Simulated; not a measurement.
# GaSb (model cell, started as rocksalt type): from the cell to its phonons, part 2 of 2

Aim: the phonons of GaSb (model cell, started as rocksalt type) at a cell relaxed beforehand at this level. After the zone centre comes a 4×4×4 q mesh on a 12×12×12 k mesh.

DFT LDA, scalar-relativistic, plane waves, PAW; PAW set soft_1.

So far. Step 2 (Modes at Γ): Before it was imposed, the acoustic sum rule was missed by 4.8e-5 eV/Å². Small misses are needed for a sound result but don't prove that mesh and cutoff are converged. The lowest optical mode is real, 121 cm⁻¹.

The structure was built from a prototype and need not be the compound's stable phase.

**3. The dispersion (continued)**

The phonon density of states has structure finer than the step of the table below, so its rows give means over 10 cm⁻¹, whole bins alone (the curve runs from -11 to 153 cm⁻¹). Peaks (cm⁻¹: height): 63.0: 0.0553, 91.0: 0.0474, 125.0: 0.0961, 131.0: 0.134.

Tetrahedra on a 20×20×20 mesh, mean over bins of 2 cm-1. Interpolated from a 4×4×4 q mesh. Table of phonon density of states by wavenumber; means over each step:

| wavenumber (cm⁻¹) | phonon density of states (1/cm⁻¹/cell) |
| --- | --- |
| 0 | 7.8e-4 |
| 10 | 0.00384 |
| 20 | 0.0127 |
| 30 | 0.0221 |
| 40 | 0.0296 |
| 50 | 0.0464 |
| 60 | 0.0510 |
| 70 | 0.0437 |
| 80 | 0.0304 |
| 90 | 0.0421 |
| 100 | 0.0223 |
| 110 | 0.0310 |
| 120 | 0.0774 |
| 130 | 0.105 |
| 140 | 0.0600 |

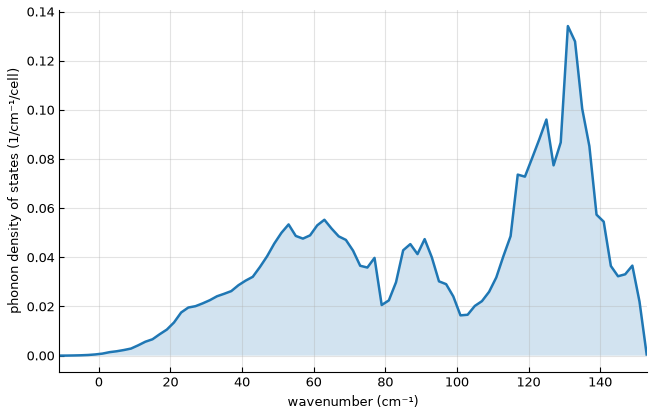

Phonon density of states, plotted against wavenumber.

The partial phonon density of states has structure finer than the step of the table below, so its rows give means over 10 cm⁻¹, whole bins alone (the curve runs from -20.5 to 167 cm⁻¹). Peaks (cm⁻¹: height): Ga 51.3: 0.0172, 131.3: 0.0852; Sb 38.3: 0.0229, 63.1: 0.0430, 91.3: 0.0348, 132.5: 0.0344.

Phonopy on the run's constants, 17x17x17 mesh, Gaussian sigma 2.0 cm-1. Interpolated from a 4×4×4 q mesh. The partial phonon density of states by wavenumber; means over each step; values in 1/cm⁻¹/cell:

```
wavenumber (cm⁻¹)       Ga       Sb
              -10   1.7e-4   2.5e-4
                0   2.2e-4   3.9e-4
               10  0.00166  0.00272
               20  0.00481  0.00808
               30  0.00726   0.0133
               40   0.0102   0.0201
               50   0.0154   0.0304
               60   0.0125   0.0386
               70  0.00928   0.0338
               80  0.00784   0.0241
               90  0.00903   0.0314
              100  0.00936   0.0150
              110   0.0254  0.00652
              120   0.0597   0.0155
              130   0.0765   0.0267
              140   0.0390   0.0223
              150   0.0116   0.0108
              160   8.1e-5   8.6e-5
```

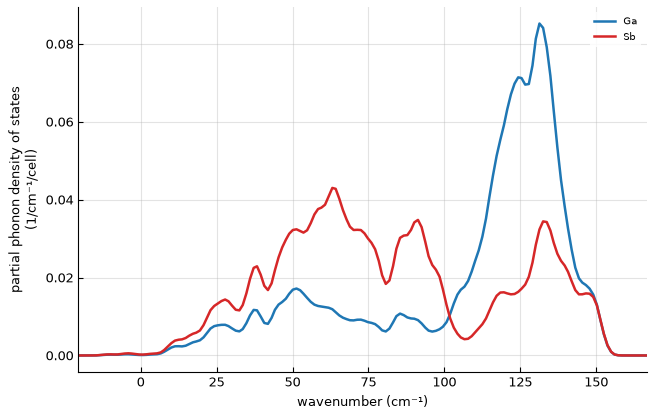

Partial phonon density of states, plotted against wavenumber.

Second derivatives of the energy by pair, one row for each kind of neighbour of each atom listed. Each entry sums the pair over the periodic images of the supercell that the q mesh stands for, and in a polar crystal it holds the long-range dipole part too. Force constants by pair, by row:

```csv
atom,neighbour,distance (Å),third of the trace (eV/Å²),along the pair's line (eV/Å²)
Ga1,itself,0,3.296,–
Ga1,Sb,2.823,-0.3129,-1.328
Ga1,Ga,3.992,-0.0689,-0.1959
Ga1,Sb,4.889,0.0264,0.0648
Ga1,Ga,5.646,-0.0792,-0.2874
Ga1,Sb,6.312,-0.0181,-0.019
Ga1,Ga,6.915,-0.0048,-0.0113
Sb2,itself,0,3.608,–
Sb2,Ga,2.823,-0.3129,-1.328
Sb2,Sb,3.992,-0.2063,-0.6064
Sb2,Ga,4.889,0.0264,0.0648
Sb2,Sb,5.646,0.05,0.1473
Sb2,Ga,6.312,-0.0181,-0.019
Sb2,Sb,6.915,0.0079,0.012
```

Symmetry leaves 8 wavevectors to solve. The lowest mode among them, the acoustic zeros apart, lies at q = (0, -0.5, -0.5) and is real, 13.8 cm⁻¹. Between them the interpolated path dips to 10i cm⁻¹.

**4. Isotope substitution, element Ga, natural mass 69.723 amu**

An isotope changes the mass and not the force constants, so no new electronic calculation is needed; the shifts show which modes move this element.

The same force constants with the mass of Ga changed from 69.723 to 70.925 u (phonopy, no LO-TO term). Both lists are sorted by frequency; levels can cross, so a row need not hold one and the same mode. Modes under 3 cm⁻¹ are left out. Isotope shifts, by row:

```
          q  rank  natural mass (cm⁻¹)  changed mass (cm⁻¹)
      0 0 0     4                121.5                120.8
      0 0 0     5                121.5                120.8
      0 0 0     6                121.5                120.8
   0 0 0.25     1                41.55                41.52
   0 0 0.25     2                41.55                41.52
   0 0 0.25     3                82.37                82.24
   0 0 0.25     4                99.86                99.09
   0 0 0.25     5                99.86                99.09
   0 0 0.25     6                115.6                114.8
   0 0 -0.5     1                 77.4                 77.4
   0 0 -0.5     2                 77.4                 77.4
   0 0 -0.5     3                109.7                109.7
   0 0 -0.5     4                113.7                112.7
   0 0 -0.5     5                113.7                112.7
   0 0 -0.5     6                138.9                137.7
0 0.25 0.25     1                18.05                17.99
0 0.25 0.25     2                18.05                17.99
0 0.25 0.25     3                82.89                82.88
0 0.25 0.25     4                125.1                124.1
0 0.25 0.25     5                131.7                  131
0 0.25 0.25     6                131.7                  131
```

A mode of this element alone would shift by -0.85 %. The highest zone-centre frequency without the field goes from 121.5 to 120.8 cm⁻¹ (-0.5 %). The product of the frequency ratios over all optical modes at Γ is 0.984; the product rule, (m/m′)^(3k/2) (M′/M)^(3/2) with k = 1 such atoms and M the mass of the cell, gives 0.984.

**5. Another isotope, element Sb, natural mass 121.76 amu**

The same for Sb, from 121.76 to 122.90 u.

A mode of this element alone would shift by -0.47 %. The highest zone-centre frequency without the field goes from 121.5 to 121.3 cm⁻¹ (-0.2 %). The product of the frequency ratios over all optical modes at Γ is 0.995; the product rule, (m/m′)^(3k/2) (M′/M)^(3/2) with k = 1 such atoms and M the mass of the cell, gives 0.995.

**6. Results**

| Quantity | Value |
| --- | --- |
| space group (within 0.01 Å) | Fm-3m |
| volume per atom | 22.5 Å³ |
| electronic character | no gap on this mesh |
| highest optical mode at the zone centre (no LO-TO term) | 121 cm⁻¹ |
| lowest optical zone-centre mode | 121 cm⁻¹ |
| lowest mode on the q mesh (acoustic modes at Γ apart) | 13.8 cm⁻¹ |
| highest frequency on the path or at a solved wavevector | 152 cm⁻¹ |
| imaginary modes on the 4×4×4 q mesh | none |

What this shows: No mode is imaginary at the 8 irreducible wavevectors solved, but between them the interpolated path dips to 10.4i cm⁻¹, so stability is not settled. The optical modes at Γ form one degenerate level at 121 cm⁻¹. With no gap, or one that is small against the smearing, the frequencies hang on the k mesh and the smearing, most of all near Kohn anomalies. Spin-orbit coupling is left out, which can matter for the heavy elements here. The PAW files were made for PBE and serve the other functionals too. The starting cell was built on a prototype and not taken from a measurement, so the phase need not exist. These are harmonic frequencies at zero temperature: anharmonic shifts, linewidths and thermal expansion are left out.

The run (DFPT phonons, LDA, GaSb, 2 atoms, k-mesh 12×12×12, cutoff 420 eV, q-mesh 4×4×4) took 3.4 min on 4 threads of Intel Xeon Platinum 8375C at 2.90GHz (Ice Lake), shared host.

[Logs are printed without paths, hosts, clocks, repeated set-up lines and the standing remarks that a program may print on its own settings, such as how far it seeks lower states.]

[Hosts, paths, dates, database ids (printed as entryN), source tags and the programs' standing remarks are cut or masked in the printed files.]
